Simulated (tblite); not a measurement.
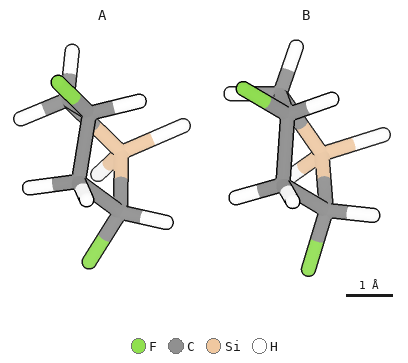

Two geometries of C4H8F2Si, drawn at one scale. One is the start of a relaxation, the other its converged end. Style: stick. Shown from a free direction.

Method: GFN2-xTB geometry optimisation, gas phase in tblite 0.8.0. 

> Which geometry has the lower energy?

Structure B is the relaxed one. The energy falls by 0.528 eV in 67 geometry steps. The atom that moves furthest after the best rigid fit is an H atom (0.59 Å). By element the largest moves are H 0.59 Å, F 0.45 Å, C 0.23 Å, Si 0.16 Å. Some distances before and after: C–Si 1.887 → 1.932 Å, C–Si 1.883 → 1.905 Å, C–C 1.506 → 1.526 Å, C–H 1.117 → 1.098 Å. Bond angles that change, for instance: F–C–H 115.0° → 105.0°, H–C–H 116.1° → 107.0°, C–C–C 101.0° → 109.2°. Groups turn about C–Si by about 25°, C–C by about 20°.

The GFN2-xTB geometry optimisation behind this (15 atoms in its input) took 0.67 s (wall time) on one thread of Arm Neoverse N1, with a peak memory of 0.18 GiB. The host was shared with other jobs.
